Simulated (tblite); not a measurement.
**Geometry relaxation, with input and output: C6H14O2 (part 1 of 2)**

The run: geometry relaxation of C6H14O2. Method and program: GFN2-xTB geometry optimisation, gas phase (tblite 0.8.0).

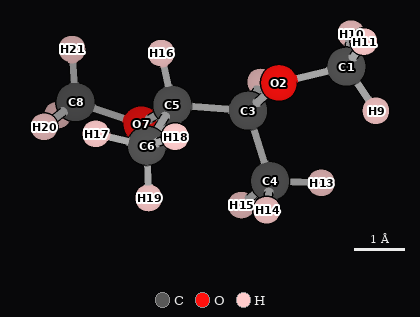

Fig. 1: The starting structure (ball-and-stick view, seen at a tilt; atoms are numbered from 1 in the order of the input). Bond lengths as drawn: C–C 1.52 to 1.56 Å, C–H 1.08 to 1.10 Å and C–O 1.42 to 1.44 Å.

The input
```
{"job": {"xc": "GFN2-xTB", "basis": "xTB", "kind": "relax"}, "charge": 0, "multiplicity": 1}
C      3.044500     0.160400     0.644400
O      1.669100     0.148900     1.040900
C      0.761500    -0.015500    -0.035800
C      0.758900    -1.444800    -0.565000
C     -0.651700     0.441900     0.447200
C     -1.216400    -0.446300     1.549500
O     -1.530600     0.463200    -0.697800
C     -2.698200     1.241000    -0.487500
H      3.347800    -0.814500     0.258300
H      3.203300     0.941300    -0.099000
H      3.645500     0.385400     1.521400
H      1.044400     0.648400    -0.861200
H      1.706400    -1.682100    -1.035400
H      0.655100    -2.170200     0.261100
H     -0.038200    -1.615000    -1.286600
H     -0.549300     1.464800     0.845800
H     -2.111300     0.002500     1.989800
H     -0.491300    -0.588400     2.363200
H     -1.506500    -1.423700     1.171600
H     -3.346000     0.781500     0.268000
H     -2.451000     2.266600    -0.199200
H     -3.256400     1.274000    -1.434300
```

The first line tells a small driver script what to run in tblite; the rest is the geometry in Å.

Run as:
```bash
OMP_NUM_THREADS=1 python <driver script> task.json out
```

Output
```
step      E/eV     max force
  0    -764.72102    0.871
  1    -764.75687    0.291
  2    -764.76797    0.249
  3    -764.78097    0.254
  4    -764.78904    0.190
  5    -764.79478    0.148
  6    -764.79899    0.120
  7    -764.80247    0.121
  8    -764.80504    0.116
  9    -764.80696    0.102
 10    -764.80860    0.107
 11    -764.81016    0.091
 12    -764.81157    0.089
 13    -764.81267    0.080
 14    -764.81346    0.069
 15    -764.81414    0.066
 16    -764.81482    0.066
 17    -764.81549    0.058
 18    -764.81609    0.054
 19    -764.81661    0.060
 20    -764.81719    0.065
 21    -764.81791    0.060
 22    -764.81863    0.055
 23    -764.81912    0.036
 24    -764.81912    0.036
 25    -764.81928    0.031
 26    -764.81956    0.028
 27    -764.81963    0.023
 28    -764.81975    0.020
 29    -764.81982    0.019
 30    -764.81992    0.024
 31    -764.82001    0.024
 32    -764.82009    0.023
 33    -764.82015    0.017
 34    -764.82022    0.016
 35    -764.82029    0.019
 36    -764.82036    0.024
 37    -764.82043    0.020
 38    -764.82050    0.016
 39    -764.82057    0.018
 40    -764.82066    0.024
 41    -764.82076    0.026
 42    -764.82085    0.024
 43    -764.82092    0.021
 44    -764.82099    0.018
 45    -764.82105    0.020
 46    -764.82111    0.019
 47    -764.82115    0.013
 48    -764.82118    0.011
 49    -764.82120    0.009
 50    -764.82122    0.008
 51    -764.82124    0.007
 52    -764.82125    0.008
 53    -764.82126    0.010
 54    -764.82128    0.012
 55    -764.82131    0.011
 56    -764.82133    0.010
 57    -764.82135    0.011
 58    -764.82138    0.011
 59    -764.82141    0.012
 60    -764.82144    0.012
 61    -764.82147    0.010
 62    -764.82151    0.015
 63    -764.82155    0.019
 64    -764.82161    0.019
 65    -764.82167    0.020
 66    -764.82171    0.015
 67    -764.82175    0.013
 68    -764.82178    0.013
 69    -764.82181    0.013
 70    -764.82183    0.010
 71    -764.82185    0.011
 72    -764.82187    0.011
 73    -764.82190    0.013
 74    -764.82193    0.014
 75    -764.82197    0.014
 76    -764.82201    0.015
 77    -764.82205    0.015
 78    -764.82210    0.016
 79    -764.82215    0.015
 80    -764.82218    0.010
 81    -764.82220    0.007
 82    -764.82221    0.007
 83    -764.82222    0.007
 84    -764.82223    0.007
 85    -764.82224    0.007
 86    -764.82225    0.007
 87    -764.82226    0.008
 88    -764.82227    0.009
 89    -764.82229    0.008
 90    -764.82230    0.007
 91    -764.82231    0.006
 92    -764.82231    0.005
 93    -764.82232    0.005
 94    -764.82232    0.006
 95    -764.82233    0.006
 96    -764.82233    0.005
 97    -764.82233    0.004
 98    -764.82234    0.006
 99    -764.82234    0.008
100    -764.82235    0.008
101    -764.82236    0.008
102    -764.82237    0.009
103    -764.82239    0.010
104    -764.82240    0.007
105    -764.82241    0.004
106    -764.82241    0.002
```

Trajectory as extended XYZ (Å, eV, eV/Å), 12 frames, from step=0 to step=106
```
22
Properties=species:S:1:pos:R:3:forces:R:3 step=0 energy=-764.72102
C     3.0445    0.1604    0.6444   -0.7340  -0.0370   0.2110
O     1.6691    0.1489    1.0409    0.4760   0.0950  -0.0440
C     0.7615   -0.0155   -0.0358   -0.4640  -0.0590   0.0240
C     0.7589   -1.4448   -0.5650   -0.0500  -0.7770   0.3900
C    -0.6517    0.4419    0.4472   -0.0470  -0.1920  -0.3330
C    -1.2164   -0.4463    1.5495   -0.0570  -0.2030   0.6240
O    -1.5306    0.4632   -0.6978    0.2260   0.3700   0.4910
C    -2.6982    1.2410   -0.4875    0.0360  -0.3450  -0.3200
H     3.3478   -0.8145    0.2583    0.0390   0.0220  -0.1090
H     3.2033    0.9413   -0.0990    0.0920   0.0100  -0.2020
H     3.6455    0.3854    1.5214   -0.1660   0.0160   0.1490
H     1.0444    0.6484   -0.8612    0.0220   0.1760  -0.1030
H     1.7064   -1.6821   -1.0354    0.1100   0.1130  -0.2130
H     0.6551   -2.1702    0.2611   -0.1290   0.4120  -0.2510
H    -0.0382   -1.6150   -1.2866    0.0350   0.2180   0.1360
H    -0.5493    1.4648    0.8458    0.0510  -0.0410  -0.0950
H    -2.1113    0.0025    1.9898    0.1580   0.0360  -0.0800
H    -0.4913   -0.5884    2.3632   -0.1040   0.1450  -0.4220
H    -1.5065   -1.4237    1.1716    0.1120   0.0300  -0.1470
H    -3.3460    0.7815    0.2680    0.0360   0.1210   0.0090
H    -2.4510    2.2666   -0.1992    0.0460   0.0060   0.0990
H    -3.2564    1.2740   -1.4343    0.3130  -0.1160   0.1860
22
Properties=species:S:1:pos:R:3:forces:R:3 step=9 energy=-764.80696
C     3.0040    0.1667    0.6444   -0.0140   0.0090   0.0270
O     1.6536    0.1664    1.0324   -0.0660   0.0210  -0.0300
C     0.7441   -0.0242   -0.0380   -0.0320  -0.0020  -0.0540
C     0.7534   -1.4601   -0.5564   -0.0260  -0.0190  -0.0250
C    -0.6467    0.4321    0.4501   -0.0100  -0.0070   0.0880
C    -1.2119   -0.4553    1.5579    0.0150  -0.0260   0.0320
O    -1.4987    0.4791   -0.6824    0.0500   0.0650   0.0600
C    -2.6714    1.2294   -0.4850    0.0120  -0.0120  -0.0240
H     3.3269   -0.8036    0.2515   -0.0190  -0.0070   0.0430
H     3.2011    0.9315   -0.1181   -0.0180   0.0160   0.0300
H     3.5693    0.3922    1.5458    0.0540   0.0230  -0.0020
H     1.0147    0.6479   -0.8677    0.0290   0.0280  -0.0490
H     1.6949   -1.6739   -1.0570   -0.0230  -0.0160  -0.0170
H     0.6312   -2.1558    0.2682   -0.0140  -0.0190   0.0110
H    -0.0548   -1.5852   -1.2686   -0.0510   0.0020   0.0050
H    -0.5161    1.4506    0.8539   -0.0130   0.0070  -0.0150
H    -2.0950    0.0038    1.9977    0.0390  -0.0100   0.0160
H    -0.4606   -0.5752    2.3309    0.0350  -0.0280   0.0010
H    -1.4904   -1.4262    1.1567    0.0260   0.0050   0.0040
H    -3.3316    0.7851    0.2695    0.0390  -0.0180  -0.0470
H    -2.4428    2.2610   -0.1817    0.0160  -0.0600  -0.0440
H    -3.1834    1.2332   -1.4449   -0.0290   0.0480  -0.0120
22
Properties=species:S:1:pos:R:3:forces:R:3 step=19 energy=-764.81661
C     2.9935    0.1771    0.6576    0.0230  -0.0080  -0.0020
O     1.6403    0.1798    1.0314   -0.0100  -0.0180  -0.0360
C     0.7403   -0.0215   -0.0444    0.0080   0.0080  -0.0160
C     0.7313   -1.4603   -0.5610   -0.0170   0.0130   0.0040
C    -0.6431    0.4354    0.4551    0.0140   0.0000   0.0220
C    -1.1892   -0.4625    1.5648   -0.0020  -0.0160  -0.0010
O    -1.4823    0.4873   -0.6845   -0.0030  -0.0120   0.0130
C    -2.6604    1.2281   -0.4999   -0.0130  -0.0010   0.0000
H     3.3111   -0.8007    0.2805    0.0230   0.0030   0.0020
H     3.1945    0.9357   -0.1104   -0.0020  -0.0160   0.0130
H     3.5609    0.4119    1.5564   -0.0050   0.0140   0.0050
H     1.0096    0.6440   -0.8818    0.0270   0.0190   0.0170
H     1.6576   -1.6863   -1.0842   -0.0080  -0.0050   0.0190
H     0.6118   -2.1527    0.2662    0.0340  -0.0350   0.0210
H    -0.0944   -1.5797   -1.2548   -0.0330   0.0330   0.0020
H    -0.5132    1.4510    0.8649   -0.0090   0.0210  -0.0210
H    -2.0607   -0.0098    2.0303   -0.0170   0.0040   0.0020
H    -0.4246   -0.5954    2.3229    0.0540   0.0150  -0.0200
H    -1.4690   -1.4295    1.1590   -0.0350  -0.0270  -0.0130
H    -3.3191    0.7680    0.2436   -0.0270   0.0120   0.0070
H    -2.4371    2.2571   -0.1902   -0.0060  -0.0090   0.0090
H    -3.1681    1.2424   -1.4621    0.0040   0.0050  -0.0260
22
Properties=species:S:1:pos:R:3:forces:R:3 step=28 energy=-764.81975
C     2.9957    0.1777    0.6633    0.0090  -0.0040   0.0040
O     1.6407    0.1742    1.0325    0.0110  -0.0060  -0.0090
C     0.7415   -0.0197   -0.0445   -0.0020  -0.0030  -0.0040
C     0.7198   -1.4586   -0.5605   -0.0040  -0.0030  -0.0010
C    -0.6437    0.4369    0.4536   -0.0010  -0.0030   0.0110
C    -1.1791   -0.4664    1.5648   -0.0030  -0.0060   0.0050
O    -1.4858    0.4824   -0.6845   -0.0050  -0.0020   0.0190
C    -2.6630    1.2268   -0.5056   -0.0070   0.0000  -0.0040
H     3.3244   -0.7997    0.2945    0.0020  -0.0080   0.0000
H     3.1965    0.9322   -0.1079   -0.0130  -0.0040  -0.0040
H     3.5569    0.4244    1.5625    0.0000   0.0060   0.0160
H     1.0186    0.6466   -0.8785    0.0050   0.0070   0.0020
H     1.6370   -1.6911   -1.0963   -0.0080   0.0110  -0.0060
H     0.6128   -2.1541    0.2672    0.0120   0.0060   0.0040
H    -0.1203   -1.5674   -1.2394    0.0000  -0.0020   0.0000
H    -0.5201    1.4547    0.8603    0.0000   0.0010  -0.0130
H    -2.0437   -0.0164    2.0468    0.0090   0.0140   0.0020
H    -0.3969   -0.6025    2.3052    0.0000   0.0010  -0.0050
H    -1.4696   -1.4313    1.1591   -0.0060   0.0030  -0.0110
H    -3.3325    0.7684    0.2301   -0.0020  -0.0010  -0.0030
H    -2.4398    2.2538   -0.1896    0.0050  -0.0060   0.0090
H    -3.1599    1.2484   -1.4737   -0.0040  -0.0010  -0.0130
22
Properties=species:S:1:pos:R:3:forces:R:3 step=38 energy=-764.82050
C     2.9964    0.1737    0.6658    0.0030   0.0000   0.0030
O     1.6410    0.1661    1.0338    0.0090   0.0090  -0.0030
C     0.7416   -0.0188   -0.0448    0.0040  -0.0050  -0.0060
C     0.7199   -1.4560   -0.5637    0.0020  -0.0110  -0.0050
C    -0.6434    0.4374    0.4536   -0.0030   0.0020   0.0030
C    -1.1779   -0.4628    1.5665   -0.0070  -0.0070   0.0110
O    -1.4899    0.4746   -0.6816    0.0030   0.0120   0.0000
C    -2.6654    1.2229   -0.5060   -0.0050   0.0010  -0.0040
H     3.3319   -0.8032    0.3012   -0.0100  -0.0080   0.0090
H     3.1936    0.9249   -0.1094   -0.0070   0.0030   0.0010
H     3.5543    0.4284    1.5653    0.0030   0.0020   0.0040
H     1.0214    0.6517   -0.8739    0.0040   0.0070  -0.0110
H     1.6325   -1.6822   -1.1097    0.0030   0.0000  -0.0010
H     0.6270   -2.1492    0.2678    0.0050  -0.0080  -0.0130
H    -0.1254   -1.5718   -1.2347   -0.0080   0.0070   0.0110
H    -0.5208    1.4577    0.8530   -0.0010   0.0100   0.0050
H    -2.0348   -0.0050    2.0542   -0.0050   0.0060   0.0050
H    -0.3945   -0.6100    2.3032    0.0120   0.0000  -0.0080
H    -1.4798   -1.4219    1.1554   -0.0080  -0.0070   0.0070
H    -3.3416    0.7659    0.2245    0.0040  -0.0130  -0.0020
H    -2.4399    2.2474   -0.1840    0.0070   0.0000   0.0000
H    -3.1565    1.2498   -1.4770   -0.0040   0.0010  -0.0060
```

The GFN2-xTB geometry optimisation behind this (22 atoms in its input) took 0.64 s on one thread of Arm Neoverse V2. The host was shared with other jobs.
